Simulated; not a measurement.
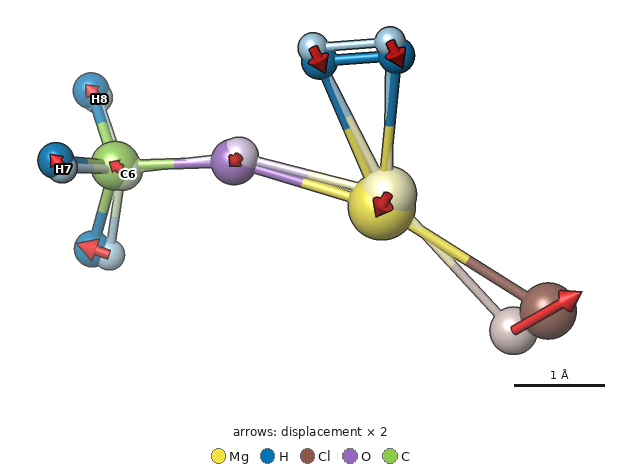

A constrained relaxation of CH₅ClMgO. The starting structure is drawn faded, the final one solid; red arrows show the displacements, magnified 2 times. The two geometries are superimposed by the best rigid fit.

A ball-and-stick model, seen at a tilt.

The reaction that was planned forms Mg1–O5, H2–H4 and breaks Mg1–H2, H4–O5 (atoms numbered from 1 in input order).

These are results of RKS PBE0-D4/def2-SVP, not measurements. Set-up: held fixed: the distance between atoms 1 (Mg) and 5 (O), the distance between atoms 2 (H) and 4 (H), the distance between atoms 1 (Mg) and 2 (H), the distance between atoms 4 (H) and 5 (O), counting from 1; force threshold 0.04 eV/Å; at most 150 steps.

Q: Which element moves most?

A: Chlorine: up to 0.49 Å, against 0.20 Å for hydrogen.

Q: What did the optimiser do to the structure, and how much energy did it gain?

A: The energy falls by 4.08 kcal/mol in 4 accepted moves (5 points after the start). The largest force component left free by the constraints goes from 1.1 to 0.037 eV/Å. The line search rejected the trial step at point 4 of the run, counted from 0. The largest move after the best rigid fit is that of the Cl atom, 0.49 Å. By element the largest moves are Cl 0.49 Å, H 0.20 Å, Mg 0.17 Å, O 0.09 Å, C 0.09 Å. Some distances before and after: Cl–Mg 2.115 → 2.208 Å, H–Mg 1.944 → 1.881 Å, C–H 1.096 → 1.107 Å. Among the angles between lasting bonds that change: H–Mg–Cl 136.2° → 114.7°, Cl–Mg–H 163.3° → 142.3°, Cl–Mg–O 142.6° → 162.5°.

Timing: the PBE0-D4/def2-SVP run behind this (9 atoms in its input) took 7.5 s on 4 threads of Arm Neoverse V2. The command was `dft run in.yaml --threads 4 --pin off --events-out ev --progress --plain --max-ram 9574MiB`. The host was shared, so the time is rough. The program was a development build.
